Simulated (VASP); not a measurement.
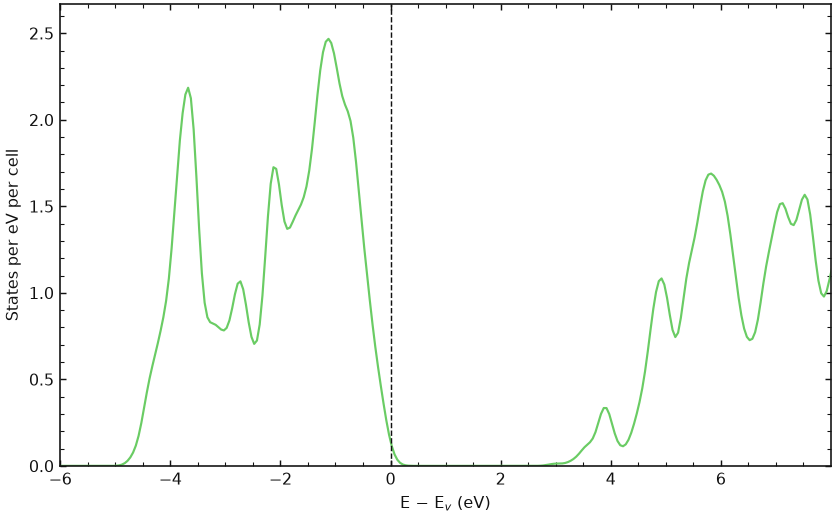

Write a caption that states what the plot shows.

Density of states of MgS, space group I4/mmm (No. 139), 2 atoms in the cell, rocksalt type, epitaxial (xy) strain +5.0%. Level of theory: DFT, r2SCAN, plane waves, PAW, 8×8×8 k mesh; code VASP. Energies are counted from the top of the valence band. The curve is built from the levels of the k mesh with Gaussians 0.3 eV wide, which also blur the band edges.

There is a gap; over the k points computed it is 3.00 eV (indirect; the smallest direct gap is 3.93 eV). The upper group of valence states starts about 4.6 eV under the valence-band top, with a gap beneath it; it holds about 6 electrons a cell.

The r2SCAN single point behind this (2 atoms in its input) took 70 s on one MPI rank of Intel Xeon Platinum 8488C. The command was `mpirun -np 1 vasp_std`. The host was shared with other jobs.
